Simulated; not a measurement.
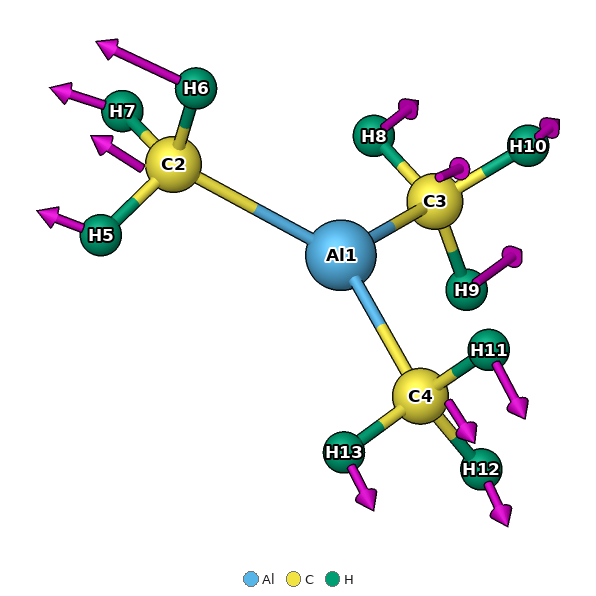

The arrows show one normal mode. Harmonic vibrations computed with RKS PBE0-D4/def2-TZVP at a stationary point of the same level. It is a saddle point of order 1.

> At what wavenumber does it lie?

525 cm⁻¹; it is mode 7 of 33 counted from the lowest.

Time and hardware: the PBE0-D4/def2-TZVP vibrational analysis behind this took 76 s of wall time on one NVIDIA H100 GPU, with 4 threads of AMD EPYC 7R13. Shared host and GPU; development build.
